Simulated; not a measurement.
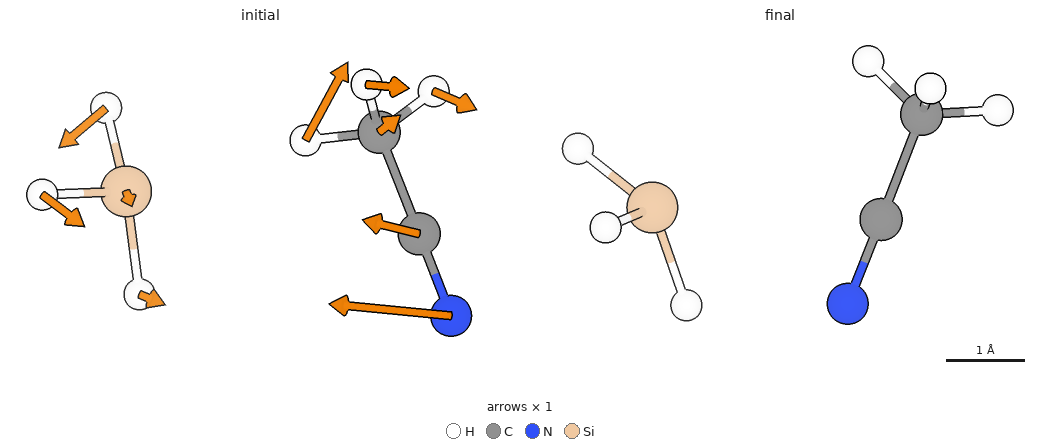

The structure of C$_{2}$H$_{6}$NSi (multiplicity 2) before (left) and after (right) a relaxation, at one scale. The orange arrows give the displacements, at their true length.

The picture is a ball-and-stick view, seen from a free direction.

The run was meant to prepare an end point of a later path (reaction) calculation, from a guessed geometry; whether the relaxed structure still is that end point isn't judged here.

Theory: UKS PBE-D4/6-31G*. Set-up: collinear spin; force threshold 0.03 eV/Å; at most 50 steps.

Summarise the run.

Answer. The atom that moves furthest after the best rigid fit is the N atom (1.72 Å). By element the largest moves are N 1.72 Å, H 1.17 Å, C 0.82 Å, Si 0.24 Å. Among the contacts that change: C–H 1.091 → 1.103 Å, H–Si 1.499 → 1.505 Å. Over 20 accepted moves (21 points after the start) the energy falls by 1.78 kcal/mol. Largest force component: 0.43 eV/Å at the start, 0.019 eV/Å at the end. The line search rejected the trial step at point 4 of the run, counted from 0. The forces were under the threshold at step 2 (counted from 0), but the run went on from there. The run took 21 s on 2 threads of Intel(R) Xeon(R) 6975P-C (Granite Rapids) (shared host), peak memory 0.19 GiB.

Limits of the set-up: the start holds two separate molecules, 2.7 Å apart at their closest, whose relative position is a soft coordinate.
